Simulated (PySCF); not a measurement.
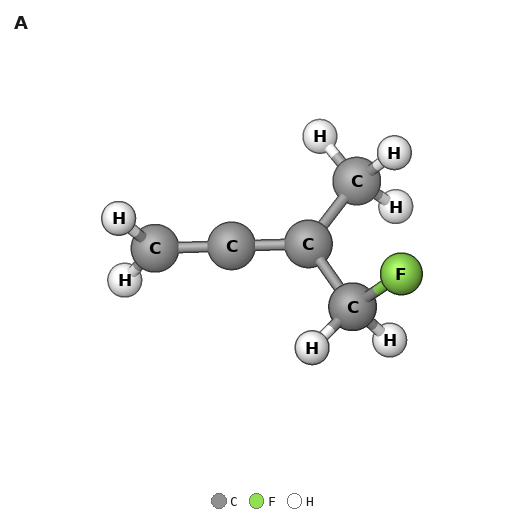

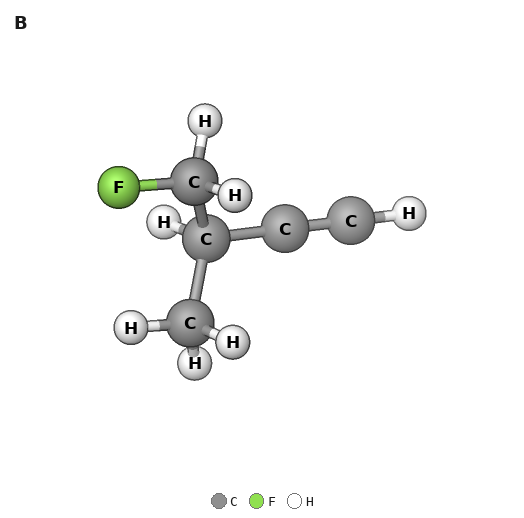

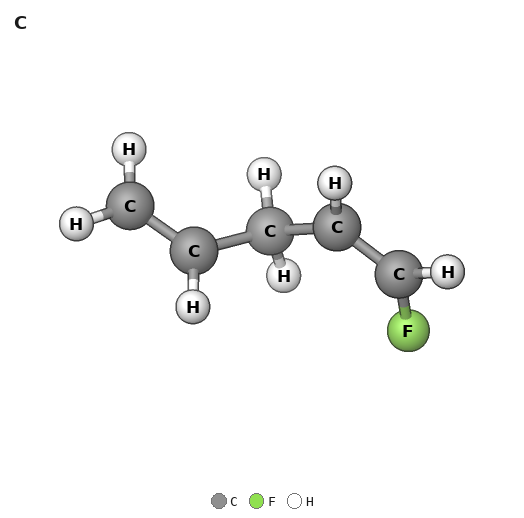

3 stationary structures of one formula. Geometries: PBE0-D3(BJ)/def2-SVP. Electronic energies: PBE0-D3(BJ)/def2-SVP (PySCF 2.14.0), without zero-point energy. No frequency run is at hand to confirm each as a minimum. Each is one conformer, not always the lowest.

Question: Which is lowest in energy, and by how much?

Answer: C is lowest; A lies 8.0 kcal/mol above it, B lies 14.0 kcal/mol above it. A is `C=C=C(C)CF`, B is `C#C[C@@H](C)CF`, C is `C=CC/C=C\F`.

Time and hardware: 3 timed runs behind this (PBE0-D3(BJ)/def2-SVP geometry optimisation) took 32 to 50 s of wall time each, on one thread of Arm Neoverse V1 or Arm Neoverse V2. Shared hosts.
